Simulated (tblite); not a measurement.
## C5H17BSSi: geometry relaxation

- system: C5H17BSSi
- method: GFN2-xTB geometry optimisation, gas phase (tblite 0.8.0)

It belongs to a series of runs on one base structure; here: O replaced by S.

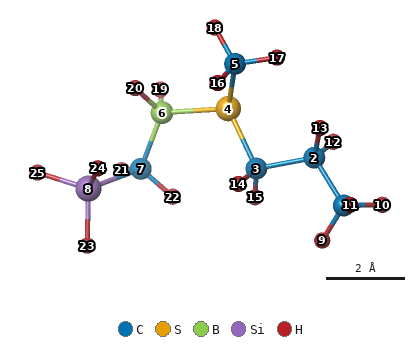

Figure 1. The input geometry (ball-and-stick view, seen at a tilt; atoms are numbered from 1 in the order of the input).

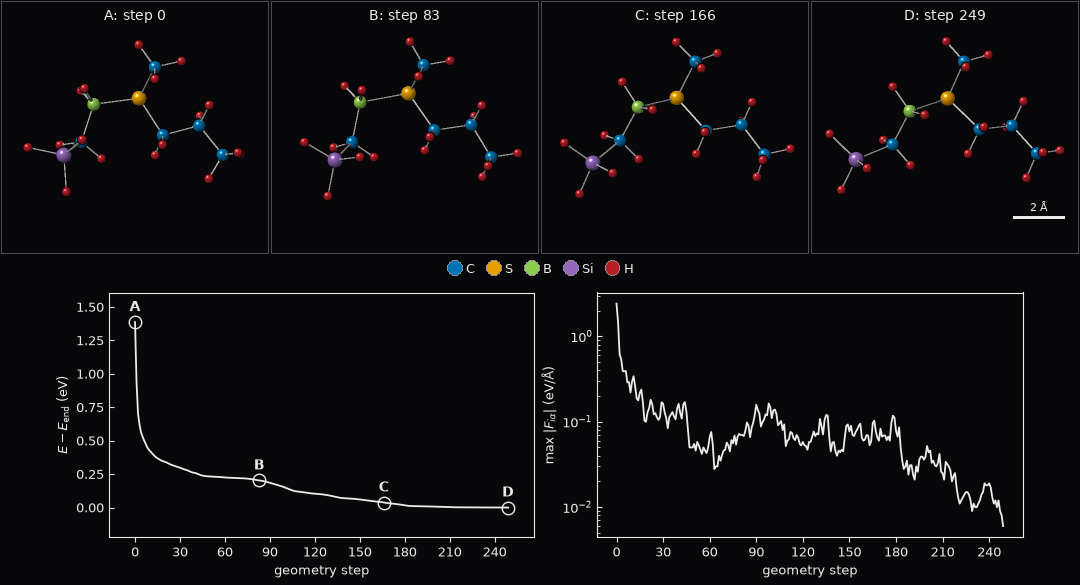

Figure 2. Frames of the relaxation (ball-and-stick view, seen at a tilt) above the curves, on which the letters mark them (steps are counted from 0).

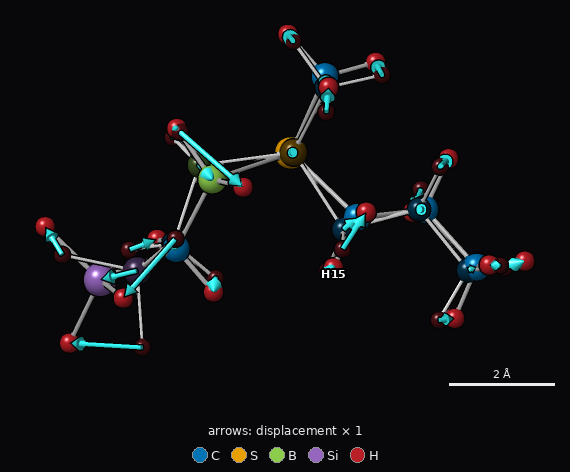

Figure 3. Start (faint) and end (solid) with the displacements as teal arrows, at true length (ball-and-stick view, seen at a tilt). The two geometries are laid on each other by the best rigid fit. Over 249 geometry steps the energy falls by 1.387 eV. Largest force component: 2.4 eV/Å at the start, 0.006 eV/Å at the end. The largest move after the best rigid fit is that of H20, 1.87 Å. Largest moves by element: H 1.87 Å, B 0.97 Å, Si 0.80 Å, C 0.56 Å, S 0.25 Å. Among the contacts that change: S4–B6 1.826 → 2.040 Å, C3–S4 1.757 → 1.829 Å, C1–H10 1.129 → 1.087 Å, B6–C7 1.574 → 1.608 Å. Among the angles that change: C3–S4–B6 114.7° → 100.5°, C5–S4–B6 112.7° → 99.6°, C3–S4–C5 110.5° → 99.7°. (Atoms are counted from 1 in the order of the input.)

The input that produced these results follows, with the program's output.

The input:
```
{"job": {"kind": "relax", "xc": "GFN2-xTB", "basis": "xTB"}, "charge": 0, "multiplicity": 1}
C     -3.303200     1.283900     0.381800
C     -2.456800     0.055100     0.288300
C     -0.975300     0.377300    -0.000800
S     -0.140700    -1.166600    -0.073800
C     -0.282700    -2.032500     1.490700
B      1.580900    -1.074100    -0.675900
C      2.042700     0.329100    -1.219900
Si     3.323700     1.161300    -0.125700
H     -2.797000     2.143600    -0.084500
H     -4.283600     1.092000    -0.143200
H     -3.504100     1.479900     1.472500
H     -2.891500    -0.565800    -0.536500
H     -2.576400    -0.541300     1.230300
H     -0.565900     0.982500     0.818200
H     -0.959100     0.942200    -0.942200
H      0.106700    -1.337000     2.269900
H     -1.358400    -2.218400     1.728100
H      0.306400    -2.954900     1.481500
H      1.694000    -1.862200    -1.557700
H      2.288100    -1.492800     0.207700
H      2.561800     0.194700    -2.203000
H      1.175600     0.971700    -1.392500
H      3.258100     2.606400    -0.399500
H      3.070500     0.905500     1.290300
H      4.675300     0.744800    -0.516200
```

The first line tells a small driver script what to run in tblite; the rest is the geometry in Å.

Command:
```bash
OMP_NUM_THREADS=1 python <driver script> task.json out
```

The program's output:
```
step      E/eV     max force
  0    -694.45722    3.275
  1    -694.90504    2.038
  2    -695.14163    0.743
  3    -695.22403    0.623
  4    -695.28110    0.502
  5    -695.31309    0.390
  6    -695.34074    0.401
  7    -695.36468    0.344
  8    -695.38909    0.358
  9    -695.40769    0.324
 10    -695.42161    0.347
 11    -695.43378    0.345
 12    -695.44573    0.269
 13    -695.45760    0.210
 14    -695.46774    0.214
 15    -695.47518    0.223
 16    -695.48185    0.259
 17    -695.48881    0.204
 18    -695.49461    0.146
 19    -695.49871    0.129
 20    -695.50218    0.143
 21    -695.50648    0.177
 22    -695.51198    0.192
 23    -695.51793    0.167
 24    -695.52319    0.153
 25    -695.52741    0.161
 26    -695.53092    0.144
 27    -695.53438    0.130
 28    -695.53811    0.122
 29    -695.54213    0.178
 30    -695.54642    0.190
 31    -695.55067    0.150
 32    -695.55453    0.154
 33    -695.55806    0.112
 34    -695.56159    0.146
 35    -695.56571    0.142
 36    -695.57085    0.171
 37    -695.57622    0.153
 38    -695.58050    0.110
 39    -695.58281    0.156
 40    -695.58509    0.199
 41    -695.58781    0.153
 42    -695.59378    0.129
 43    -695.59722    0.163
 44    -695.60172    0.175
 45    -695.60488    0.140
 46    -695.60743    0.092
 47    -695.60903    0.067
 48    -695.61004    0.059
 49    -695.61061    0.065
 50    -695.61106    0.059
 51    -695.61154    0.054
 52    -695.61250    0.060
 53    -695.61304    0.059
 54    -695.61376    0.051
 55    -695.61433    0.049
 56    -695.61513    0.051
 57    -695.61608    0.058
 58    -695.61704    0.054
 59    -695.61787    0.061
 60    -695.61867    0.073
 61    -695.61952    0.084
 62    -695.62024    0.060
 63    -695.62069    0.036
 64    -695.62097    0.032
 65    -695.62127    0.035
 66    -695.62162    0.046
 67    -695.62199    0.046
 68    -695.62233    0.047
 69    -695.62272    0.053
 70    -695.62327    0.057
 71    -695.62403    0.067
 72    -695.62487    0.062
 73    -695.62566    0.055
 74    -695.62648    0.071
 75    -695.62743    0.074
 76    -695.62864    0.084
 77    -695.63017    0.071
 78    -695.63188    0.094
 79    -695.63355    0.097
 80    -695.63578    0.088
 81    -695.63789    0.088
 82    -695.63976    0.086
 83    -695.64129    0.098
 84    -695.64278    0.129
 85    -695.64445    0.104
 86    -695.64675    0.085
 87    -695.65016    0.123
 88    -695.65187    0.100
 89    -695.65532    0.123
 90    -695.65898    0.168
 91    -695.66171    0.160
 92    -695.66515    0.140
 93    -695.66823    0.103
 94    -695.67213    0.121
 95    -695.67494    0.144
 96    -695.67905    0.145
 97    -695.68293    0.130
 98    -695.68509    0.202
 99    -695.69011    0.163
100    -695.69318    0.115
101    -695.69870    0.139
102    -695.70203    0.181
103    -695.70730    0.169
104    -695.71156    0.128
105    -695.71555    0.125
106    -695.71957    0.111
107    -695.72198    0.093
108    -695.72315    0.110
109    -695.72457    0.068
110    -695.72576    0.063
111    -695.72738    0.072
112    -695.72905    0.113
113    -695.73070    0.084
114    -695.73236    0.070
115    -695.73393    0.074
116    -695.73563    0.082
117    -695.73727    0.071
118    -695.73842    0.058
119    -695.73929    0.056
120    -695.74021    0.062
121    -695.74135    0.057
122    -695.74246    0.057
123    -695.74334    0.055
124    -695.74413    0.062
125    -695.74517    0.064
126    -695.74670    0.072
127    -695.74859    0.079
128    -695.75045    0.078
129    -695.75219    0.081
130    -695.75417    0.099
131    -695.75664    0.112
132    -695.75943    0.103
133    -695.76233    0.085
134    -695.76436    0.115
135    -695.76661    0.133
136    -695.76892    0.132
137    -695.77125    0.079
138    -695.77263    0.054
139    -695.77346    0.061
140    -695.77415    0.067
141    -695.77491    0.054
142    -695.77565    0.043
143    -695.77616    0.046
144    -695.77671    0.050
145    -695.77737    0.053
146    -695.77819    0.057
147    -695.77923    0.080
148    -695.78069    0.102
149    -695.78239    0.114
150    -695.78413    0.085
151    -695.78561    0.091
152    -695.78724    0.091
153    -695.78871    0.090
154    -695.78999    0.093
155    -695.79120    0.096
156    -695.79262    0.098
157    -695.79398    0.101
158    -695.79576    0.074
159    -695.79721    0.068
160    -695.79823    0.083
161    -695.79897    0.079
162    -695.79987    0.072
163    -695.80119    0.057
164    -695.80222    0.078
165    -695.80411    0.133
166    -695.80628    0.145
167    -695.80854    0.108
168    -695.81023    0.082
169    -695.81142    0.065
170    -695.81224    0.117
171    -695.81325    0.092
172    -695.81463    0.081
173    -695.81570    0.082
174    -695.81728    0.080
175    -695.81906    0.075
176    -695.82027    0.073
177    -695.82173    0.098
178    -695.82297    0.134
179    -695.82503    0.133
180    -695.82727    0.106
181    -695.82875    0.102
182    -695.83062    0.087
183    -695.83175    0.055
184    -695.83240    0.043
185    -695.83272    0.031
186    -695.83299    0.034
187    -695.83317    0.046
188    -695.83342    0.031
189    -695.83366    0.039
190    -695.83387    0.041
191    -695.83407    0.033
192    -695.83426    0.026
193    -695.83447    0.030
194    -695.83474    0.032
195    -695.83507    0.043
196    -695.83544    0.041
197    -695.83579    0.042
198    -695.83618    0.041
199    -695.83661    0.049
200    -695.83717    0.062
201    -695.83767    0.054
202    -695.83817    0.050
203    -695.83861    0.041
204    -695.83909    0.045
205    -695.83946    0.036
206    -695.83982    0.036
207    -695.84014    0.036
208    -695.84050    0.047
209    -695.84080    0.035
210    -695.84103    0.032
211    -695.84121    0.026
212    -695.84139    0.036
213    -695.84159    0.033
214    -695.84177    0.032
215    -695.84190    0.031
216    -695.84205    0.026
217    -695.84221    0.028
218    -695.84235    0.026
219    -695.84244    0.020
220    -695.84250    0.013
221    -695.84254    0.015
222    -695.84259    0.013
223    -695.84263    0.015
224    -695.84268    0.016
225    -695.84273    0.016
226    -695.84278    0.016
227    -695.84283    0.015
228    -695.84287    0.013
229    -695.84289    0.010
230    -695.84292    0.012
231    -695.84295    0.013
232    -695.84299    0.012
233    -695.84303    0.013
234    -695.84307    0.014
235    -695.84312    0.015
236    -695.84318    0.015
237    -695.84326    0.020
238    -695.84335    0.020
239    -695.84342    0.020
240    -695.84349    0.020
241    -695.84355    0.017
242    -695.84361    0.013
243    -695.84367    0.012
244    -695.84371    0.013
245    -695.84375    0.012
246    -695.84379    0.014
247    -695.84383    0.013
248    -695.84386    0.010
249    -695.84387    0.009
```

Trajectory as extended XYZ (Å, eV, eV/Å), 4 of the 250 frames kept, from step=0 to step=249:
```
25
Properties=species:S:1:pos:R:3:forces:R:3 step=0 energy=-694.45722
C    -3.3032    1.2839    0.3818   -1.3640   0.7850   0.6220
C    -2.4568    0.0551    0.2883   -0.1500  -1.2950  -0.2170
C    -0.9753    0.3773   -0.0008   -1.5430   1.0150   1.3580
S    -0.1407   -1.1666   -0.0738   -1.1180  -2.2470  -2.1040
C    -0.2827   -2.0325    1.4907   -0.3900   1.0150   1.7990
B     1.5809   -1.0741   -0.6759    2.4170  -1.3190  -0.0340
C     2.0427    0.3291   -1.2199    0.4670   0.9580  -0.7230
Si    3.3237    1.1613   -0.1257    0.1820   0.4390  -0.2630
H    -2.7970    2.1436   -0.0845   -0.4460  -0.2670   0.2950
H    -4.2836    1.0920   -0.1432    0.9420   0.5250   0.6980
H    -3.5041    1.4799    1.4725    0.0450   0.2980  -1.2180
H    -2.8915   -0.5658   -0.5365    0.7850   0.1860   0.5190
H    -2.5764   -0.5413    1.2303    0.2690   0.4350  -0.7980
H    -0.5659    0.9825    0.8182   -0.0340   0.1580  -0.1970
H    -0.9591    0.9422   -0.9422    0.4590  -0.4920   0.2140
H     0.1067   -1.3370    2.2699   -0.1020  -0.6600  -0.2500
H    -1.3584   -2.2184    1.7281    0.9250  -0.1190  -0.3320
H     0.3064   -2.9549    1.4815   -0.2690   0.4430  -0.2550
H     1.6940   -1.8622   -1.5577   -0.5280  -0.4090  -0.1630
H     2.2881   -1.4928    0.2077   -0.1590   0.1070   0.2360
H     2.5618    0.1947   -2.2030   -0.6400   0.1960   0.5560
H     1.1756    0.9717   -1.3925    0.2610   0.1900  -0.2210
H     3.2581    2.6064   -0.3995    0.0010   0.0800   0.1700
H     3.0705    0.9055    1.2903    0.0290   0.0640   0.1450
H     4.6753    0.7448   -0.5162   -0.0370  -0.0860   0.1640
25
Properties=species:S:1:pos:R:3:forces:R:3 step=83 energy=-695.64129
C    -3.1924    1.3966    0.4556    0.0200  -0.0340  -0.0170
C    -2.5500    0.0206    0.3018    0.0210   0.0390   0.0260
C    -1.0721    0.1595   -0.0374   -0.0100  -0.0200  -0.0040
S    -0.2777   -1.4561   -0.3967   -0.0020  -0.0150   0.0120
C    -0.3275   -2.1677    1.2764   -0.0310   0.0060  -0.0280
B     1.7668   -1.1306   -0.5776   -0.0160   0.0430  -0.0130
C     2.0457    0.3623   -1.1455   -0.0170   0.0270  -0.0120
Si    3.2878    1.3667   -0.1344   -0.0060  -0.0410   0.0060
H    -3.1271    1.9544   -0.4740    0.0100   0.0380  -0.0210
H    -4.2404    1.3005    0.7240   -0.0250  -0.0250   0.0000
H    -2.6905    1.9635    1.2369   -0.0010   0.0040  -0.0220
H    -3.0429   -0.5430   -0.4953    0.0020   0.0580   0.0790
H    -2.6760   -0.5261    1.2375    0.0100  -0.0300  -0.0300
H    -0.5094    0.6483    0.7586   -0.0190  -0.0240   0.0010
H    -0.9684    0.7405   -0.9542    0.0170  -0.0220   0.0120
H     0.2268   -1.5250    1.9538   -0.0010  -0.0390   0.0010
H    -1.3599   -2.2716    1.5922   -0.0180  -0.0200   0.0030
H     0.1355   -3.1477    1.2249    0.0480   0.0420  -0.0220
H     2.0425   -2.0018   -1.3352   -0.0040  -0.0200   0.0540
H     2.1164   -1.3297    0.5400   -0.0040   0.0250   0.0010
H     2.4254    0.3087   -2.1686   -0.0470  -0.0190  -0.0210
H     1.1315    0.9541   -1.2159   -0.0060   0.0280  -0.0360
H     3.4960    2.6917   -0.7365    0.0040  -0.0060  -0.0160
H     2.7884    1.6050    1.2303    0.0020  -0.0250  -0.0060
H     4.5605    0.6512   -0.0729    0.0690   0.0330   0.0520
25
Properties=species:S:1:pos:R:3:forces:R:3 step=166 energy=-695.80628
C    -3.2871    1.2968    0.6132    0.0180  -0.0310  -0.0040
C    -2.5846   -0.0141    0.2645   -0.0430  -0.0030   0.0250
C    -1.0890    0.2042    0.1098   -0.0550  -0.0450   0.0110
S    -0.1976   -1.2845   -0.4661    0.0360  -0.0350   0.0200
C    -0.5474   -2.4161    0.9151    0.0020  -0.0090  -0.0550
B     1.7151   -0.7537    0.0292    0.0020  -0.0660  -0.0210
C     2.1565    0.3414   -1.0650    0.0170   0.0450  -0.0060
Si    3.6274    1.4121   -0.5543    0.1030   0.0630  -0.0810
H    -3.2344    1.9995   -0.2168    0.0140  -0.0430   0.0500
H    -4.3322    1.1086    0.8438   -0.0240   0.0220  -0.0380
H    -2.8256    1.7574    1.4854   -0.0050  -0.0230  -0.0390
H    -2.9891   -0.4210   -0.6663    0.0030   0.0420   0.0580
H    -2.7714   -0.7405    1.0593   -0.0040   0.0420  -0.0310
H    -0.6274    0.5172    1.0458   -0.0080   0.0250   0.0120
H    -0.8978    0.9606   -0.6497    0.0260   0.0150  -0.0160
H    -0.3857   -1.8914    1.8489    0.0070   0.0020   0.0650
H    -1.5634   -2.7906    0.8402    0.0090   0.0150  -0.0010
H     0.1560   -3.2376    0.8302    0.0050   0.0010   0.0000
H     2.2744   -1.8000   -0.0370    0.0290   0.0370  -0.0250
H     1.5797   -0.3520    1.1422   -0.0350   0.0290  -0.0150
H     2.3916   -0.1281   -2.0248   -0.0550   0.0060   0.0390
H     1.3361    1.0390   -1.2652    0.0040  -0.0130  -0.0390
H     3.8774    2.4127   -1.6095   -0.0090  -0.0310   0.0350
H     3.3436    2.1525    0.6785   -0.0260   0.0100   0.0490
H     4.8640    0.6519   -0.3636   -0.0110  -0.0560   0.0090
25
Properties=species:S:1:pos:R:3:forces:R:3 step=249 energy=-695.84387
C    -3.4600    1.1916    0.5143   -0.0020   0.0040   0.0010
C    -2.6701   -0.0403    0.0853   -0.0010   0.0020  -0.0020
C    -1.1781    0.1831    0.2725    0.0000  -0.0010   0.0000
S    -0.1662   -1.2192   -0.3238    0.0010  -0.0020   0.0010
C    -0.4146   -2.3821    1.0508   -0.0010  -0.0020   0.0020
B     1.7053   -0.5486    0.1335   -0.0030   0.0000   0.0050
C     2.0906    0.5381   -0.9877   -0.0030  -0.0020   0.0010
Si    3.8274    1.2456   -0.7395   -0.0040   0.0020  -0.0020
H    -3.1743    2.0554   -0.0813    0.0000  -0.0010   0.0020
H    -4.5254    1.0210    0.3833    0.0000   0.0020   0.0010
H    -3.2747    1.4209    1.5615    0.0010  -0.0040  -0.0060
H    -2.8695   -0.2591   -0.9651   -0.0030  -0.0020   0.0000
H    -2.9958   -0.8998    0.6739    0.0010   0.0000   0.0030
H    -0.9228    0.3555    1.3177    0.0020  -0.0020   0.0030
H    -0.8460    1.0395   -0.3136   -0.0030   0.0000  -0.0040
H    -0.0740   -1.9233    1.9738    0.0030  -0.0030  -0.0010
H    -1.4614   -2.6606    1.1128   -0.0010   0.0020  -0.0040
H     0.1879   -3.2577    0.8334    0.0010   0.0020   0.0020
H     2.3307   -1.5568    0.0828   -0.0040   0.0010   0.0010
H     1.5530   -0.1158    1.2323    0.0030  -0.0020   0.0030
H     2.0415    0.0971   -1.9872    0.0010   0.0000  -0.0010
H     1.3872    1.3769   -0.9955    0.0060   0.0060  -0.0020
H     4.1157    2.2283   -1.7962   -0.0010   0.0030  -0.0030
H     3.9340    1.9375    0.5505    0.0030  -0.0020   0.0000
H     4.8487    0.1967   -0.8006    0.0020  -0.0010   0.0030
```

Summary:

| quantity | value |
| --- | --- |
| outcome | converged |
| total energy | −695.8439 eV |
| hardware | 1 CPU thread, shared host |
| wall time | 4.4 s |
| peak memory | 0.18 GiB |

Hardware used: one thread of Arm Neoverse N1. The machine was shared with other jobs.
